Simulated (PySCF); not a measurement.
# C$_{3}$H$_{12}$N$_{2}$O$_{2}$Si$_{2}$: what the fields show

Input file:

```
{"job": {"kind": "nmr", "xc": "PBE0", "basis": "pcSseg-1"}, "charge": 0, "multiplicity": 1}
C     -1.097892    -0.040209     1.912980
N     -1.255908    -0.853881     0.968791
C     -0.955128    -0.532578    -0.366621
O     -0.862044     0.843498    -0.697625
C     -2.109755     1.475394    -0.844746
Si     0.767067    -1.286461    -0.778141
N      1.077524    -0.797669    -2.392921
O      1.834749    -0.760693     0.320888
Si     2.417999     0.169106     1.516697
H     -0.770352     0.995037     1.796194
H     -1.309143    -0.382725     2.915529
H     -1.716642    -1.016514    -0.992669
H     -2.678359     1.024460    -1.668488
H     -2.711257     1.408916     0.068604
H     -1.909215     2.522053    -1.070800
H      0.791715    -2.735828    -0.663449
H      1.987887    -0.962316    -2.790072
H      0.710294     0.087420    -2.706488
H      2.058925     1.565656     1.272341
H      1.857581    -0.321242     2.774985
H      3.863031    -0.035634     1.424536
```

Launched as:

```sh
OMP_NUM_THREADS=1 python probes_run.py task.json out
```

Geometry: GFN2-xTB.

These are results of PySCF 2.14.0, PBE0/pcSseg-1, SCF density, gas phase, non-relativistic, not measurements.

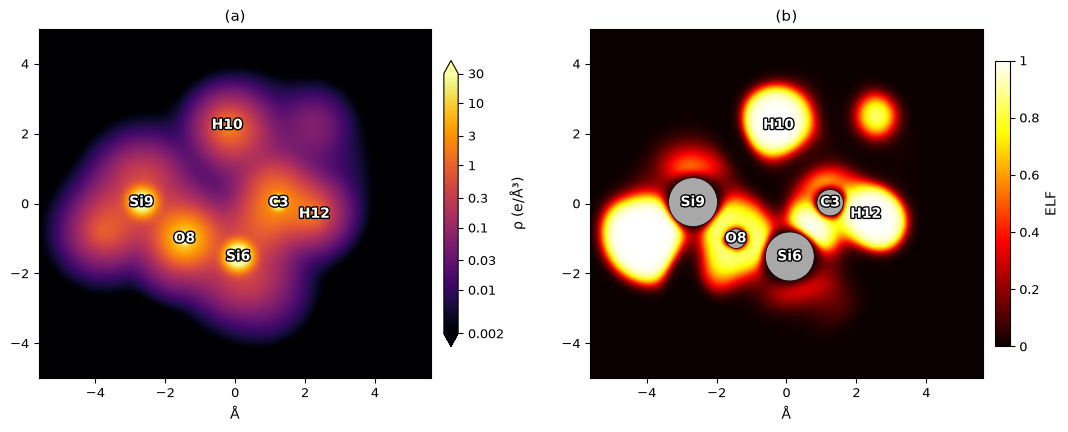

Figure 1. (a) electron density; (b) ELF on the plane of atoms C3, Si6 and O8. Grey discs cover the atomic cores in the ELF map.

**Describe what can be read from this map.**

Atoms in the plane: C, Si, O and H. Si–O (1.62 Å): the density is about 1.1 e/Å³ at the midpoint; the ELF peaks at about 0.85 between the atoms: a short, strongly polar bond. C–Si (1.92 Å): ρ at the midpoint is about 0.93 e/Å³; the ELF peaks at about 1 between the atoms; a covalent bond. The ELF also peaks beside O8, away from the bonds: lone-pair regions.

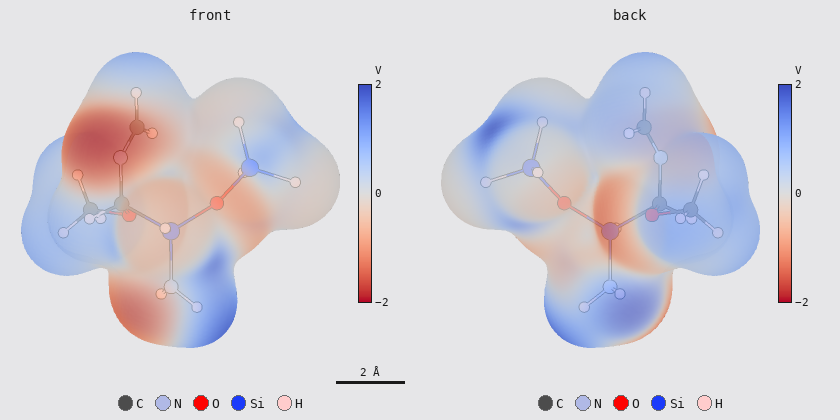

Figure 2. The molecular electrostatic potential painted on the density surface at 0.002 e/bohr³, seen from the front and from behind; red is negative and blue positive.

**Describe the electrostatic potential map.**

The most negative region (about −1.7 V) lies over N2, the most positive (about +1.6 V) over Si9 and H17. N2 is a likely acceptor of a hydrogen bond.

Run time: the PBE0/pcSseg-1 NMR shielding run behind this (21 atoms in its input) took 2 min on one thread of Arm Neoverse N1, with a peak memory of 1.1 GiB. The host was shared with other jobs.
